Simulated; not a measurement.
# MoSe₂ and WSe₂ side by side

MoSe₂ and WSe₂ in single layers of one structure, both calculated with the PBE functional. They differ in one element alone, Mo and W, which stand in one column of the periodic table. Each panel has its zero at its own valence-band top.

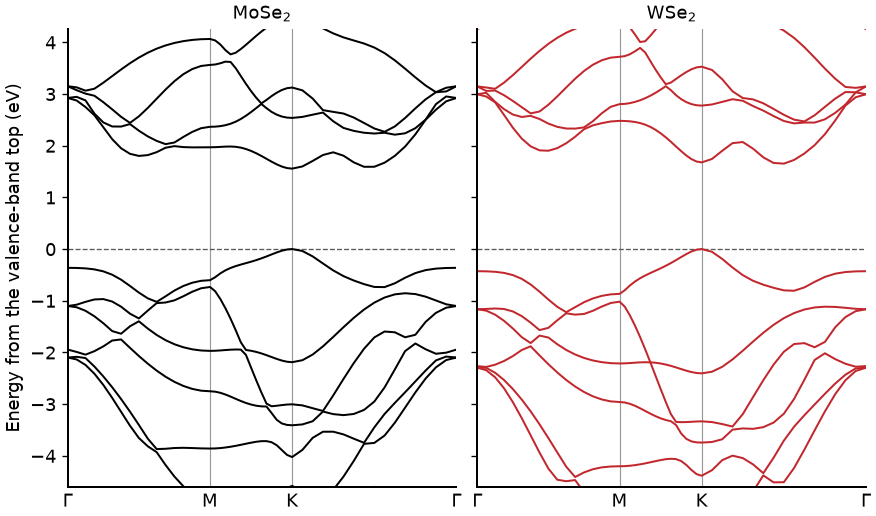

| compound | a (Å) | gap on the path (eV) | kind | valence top | conduction bottom |
| --- | --- | --- | --- | --- | --- |
| MoSe₂ | 3.28 | 1.56 | direct | K | K |
| WSe₂ | 3.28 | 1.65 | indirect | K | between Γ and K (about 50 % of the way from Γ) |

From MoSe₂ to WSe₂ the gap rises, from 1.56 to 1.65 eV. MoSe₂ is direct and WSe₂ is indirect. Spin–orbit coupling is left out, which matters most for the heaviest of them.

Run times and hardware (SCF, bands and DOS, PBE-D3(BJ), 3 atoms, k-mesh 18×18×1, cutoff 420 eV), on shared hosts:

| formula | hardware | wall time |
| --- | --- | --- |
| MoSe2 | 2 threads of Intel Xeon Platinum 8488C (Sapphire Rapids) | 14 s |
| WSe2 | 2 threads of Arm Neoverse V1 | 18 s |
